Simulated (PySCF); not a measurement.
# WF₆: X-ray absorption calculation

System: WF₆.
Method: core-valence-separated TDA BHandHLYP/def2-TZVPD, K edges, non-relativistic, gas phase (PySCF 2.14.0).

The geometry comes from this level: PBE0-D3(BJ)/def2-TZVP.

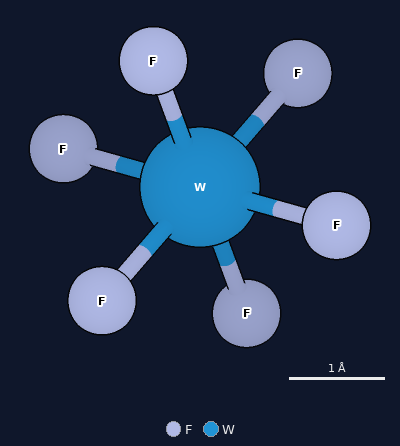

Figure 1. The input geometry (ball-and-stick view, seen at a tilt). Sticks mark near contacts.

Key numbers

```tsv
quantity	value
outcome	converged
total energy	−666.346528 hartree
HOMO	−14.88 eV
LUMO	−3.86 eV
dipole moment	0.00 D
hardware	4 threads of AMD EPYC (Zen 3), 189 GiB of memory available, shared host
wall time	49 s (CPU time 89 s)
peak memory	1.1 GiB
```

Notes

Spin–orbit coupling is left out, which matters for the heavy atoms.

The input
```
{"job": {"kind": "xas", "xc": "BHandHLYP", "basis": "def2-TZVPD"}, "charge": 0, "multiplicity": 1}
F      0.515095     1.678509     0.530180
W      0.000086     0.000162    -0.000008
F      1.588630    -0.208382    -0.892278
F     -0.755480     0.710850    -1.512323
F      0.755763    -0.710446     1.512277
F     -0.515778    -1.678000    -0.529937
F     -1.588855     0.208418     0.891619
```

The first line tells a small driver script what to run in PySCF; the rest is the geometry in Å.

What the program printed
```
coarse grid: 40736 points
cycle   1  E = -665.7065094808  dE = -2.344e+01  |g| = 1.926e+00  |ddm| = 1.593e+01
cycle   2  E = -663.2723703404  dE =  2.434e+00  |g| = 4.434e+00  |ddm| = 3.371e+00
cycle   3  E = -666.3412008060  dE = -3.069e+00  |g| = 1.991e-01  |ddm| = 2.303e+00
cycle   4  E = -666.3459102337  dE = -4.709e-03  |g| = 6.851e-02  |ddm| = 2.029e-01
cycle   5  E = -666.3468737025  dE = -9.635e-04  |g| = 9.232e-03  |ddm| = 5.414e-02
cycle   6  E = -666.3468871354  dE = -1.343e-05  |g| = 2.988e-03  |ddm| = 6.807e-03
cycle   7  E = -666.3468890419  dE = -1.906e-06  |g| = 4.866e-04  |ddm| = 3.191e-03
final grid: 85216 points
cycle   8  E = -666.3465281981  dE = -5.195e-07  |g| = 7.590e-04  |ddm| = 2.977e-03
cycle   9  E = -666.3465280961  dE =  1.021e-07  |g| = 1.125e-03  |ddm| = 8.598e-04
cycle  10  E = -666.3465282843  dE = -1.882e-07  |g| = 3.786e-05  |ddm| = 5.230e-04
cycle  11  E = -666.3465282844  dE = -1.110e-10  |g| = 4.183e-05  |ddm| = 4.789e-05
cycle  12  E = -666.3465282847  dE = -2.947e-10  |g| = 5.938e-06  |ddm| = 2.419e-05
```

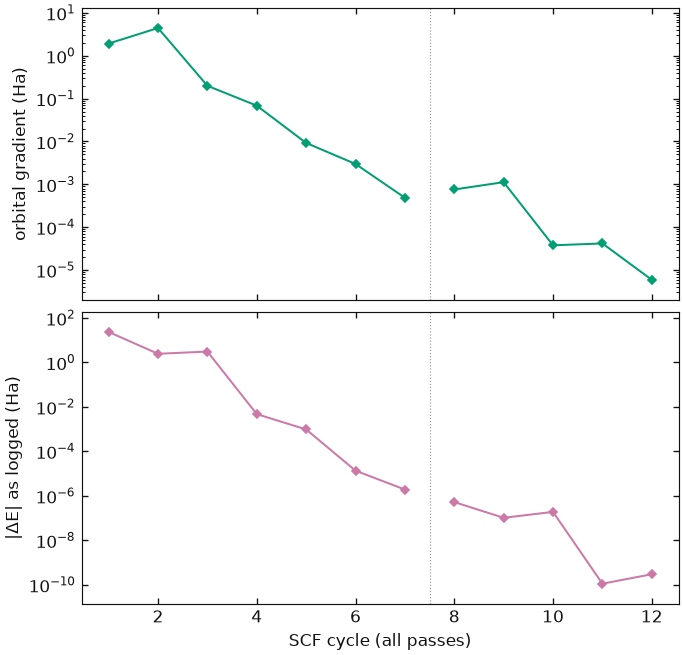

Figure 2. Convergence of the self-consistent field: orbital gradient and size of the energy change against the SCF cycle. The dotted line marks the change from a coarse to the final integration grid. The first 7 cycles use a coarse grid, the final grid takes over at cycle 8, and the field converges after 12 cycles in all.

```
converged SCF energy = -666.3465282847

F K edge
   eV          f      from atoms
  681.743   0.00664   F3
  681.744   0.00572   F4 F5
  681.744   0.00191   F6 F5 F0
  681.745   0.00513   F0 F5 F2
  681.745   0.02322   F5 F6
  681.745   0.02001   F5 F0
  681.745   0.01352   F2 F0
  681.746   0.01150   F0
  681.746   0.01511   F6
  681.747   0.02159   F3 F2
  681.747   0.01681   F2 F3
  681.748   0.01799   F4
  682.980   0.00000   F3
  682.981   0.00000   F5
  682.981   0.00000   F6
  682.981   0.00000   F0
  682.982   0.00000   F4
  682.982   0.00000   F2
  686.674   0.01409   F5 F6
  686.674   0.01536   F6 F3
  686.674   0.03052   F0 F3
  686.675   0.03394   F2 F3 F6
  686.676   0.02689   F4 F2
  686.677   0.00350   F4 F2 F0
  687.830   0.00336   F5 F3
  687.831   0.00394   F3 F5
  687.831   0.00314   F0 F6
  687.831   0.00375   F6 F0
```

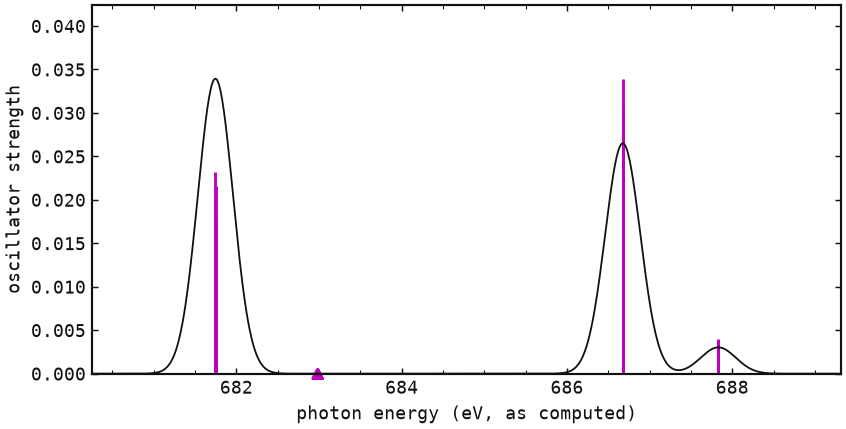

Figure 3. Core excitations at the F K edge, with a Gaussian envelope of 0.5 eV full width. The first lies at 681.74 eV, the strongest at 686.67 eV (f = 0.034).
